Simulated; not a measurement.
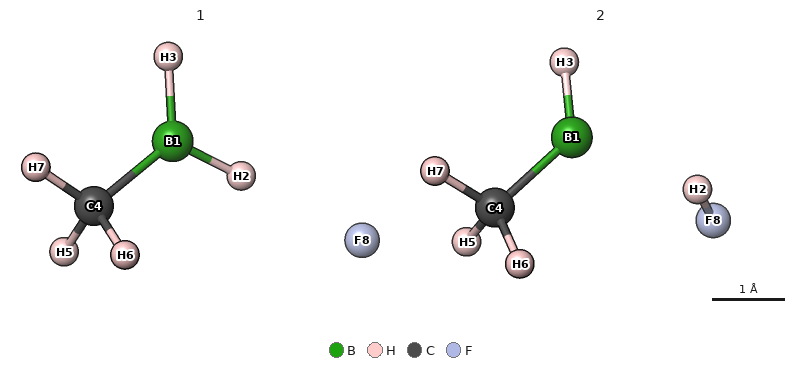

Two geometries of CH5BF (multiplicity 2), drawn at one scale. One is the start of a relaxation, the other its converged end. Style: ball-and-stick. Shown at a tilt.

These are results of an electronic-structure code, UKS BHLYP/6-31G*, not measurements. Set-up: collinear spin; force threshold 0.03 eV/Å; at most 50 steps.

Question: Which geometry has the lower energy?

Answer: Structure 2 is the relaxed one. The run was meant to prepare an end point of a later path (reaction) calculation, from a guessed geometry; whether the relaxed structure still is that end point isn't judged here. Over 25 accepted moves (30 points after the start) the energy falls by 16.7 kcal/mol. The largest force component goes from 0.2 to 0.011 eV/Å. The line search rejected the trial steps at points 7, 14, 17, 23, 29 of the run, counted from 0. The forces were under the threshold at step 18 (counted from 0), but the run went on from there. The atom that moves furthest after the best rigid fit is H2 (0.81 Å). By element the largest moves are H 0.81 Å, F 0.75 Å, B 0.18 Å, C 0.05 Å. Near-neighbour distances that change, for instance: H2–F8 2.115 → 0.941 Å, B1–H2 1.191 → 2.006 Å, B1–C4 1.555 → 1.539 Å, C4–H6 1.093 → 1.086 Å. New bonds form, among them: H2–F8 (2.11 → 0.94 Å). Bonds break, among them: B1–H2 (1.19 → 2.01 Å). Bond angles that change, for instance: H3–B1–C4 123.0° → 130.3°, B1–C4–H6 110.1° → 115.4°, B1–C4–H5 109.6° → 106.2°. Among other motions, groups turn about B1–C4 by about 40°. The run took 67 s on 1 thread of Arm Neoverse V2 (shared host), peak memory 0.14 GiB.
